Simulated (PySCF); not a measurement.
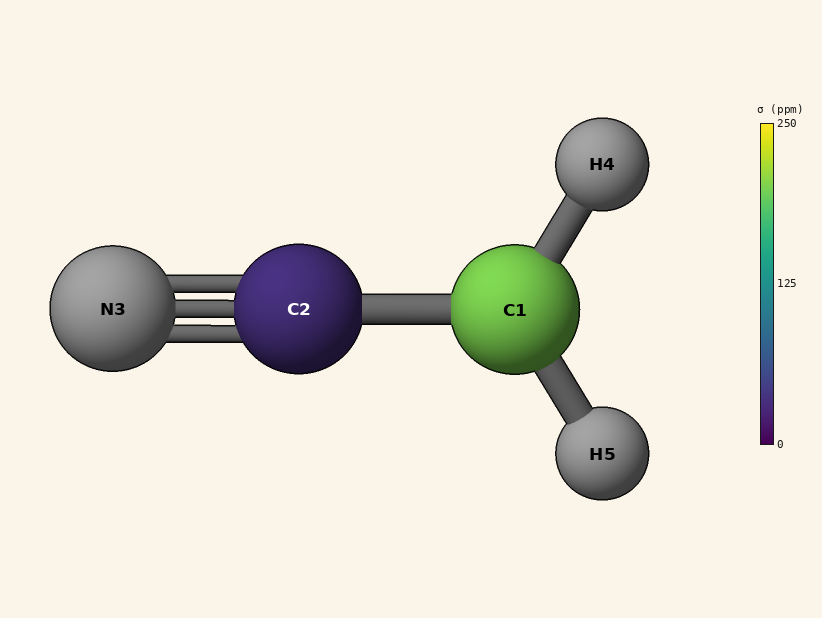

Atoms are coloured by their isotropic NMR shieldings (C only, the others grey). The species has charge −1 and is a spin singlet. The computed structure is the end point of a PBE0-D3(BJ)/def2-SVP optimisation. No frequency run is at hand to confirm it as a minimum. Level of theory: GIAO PBE0/pcSseg-1 NMR shielding, non-relativistic, IEF-PCM chloroform (PySCF 2.14.0).

List the isotropic NMR shieldings of the C atoms.

```
atom  σ (ppm)
  C1    200.8
  C2     34.8
```

Run time: the PBE0/pcSseg-1 NMR shielding run behind this (5 atoms in its input) took 8.2 s of wall time on one thread (processor not recorded).
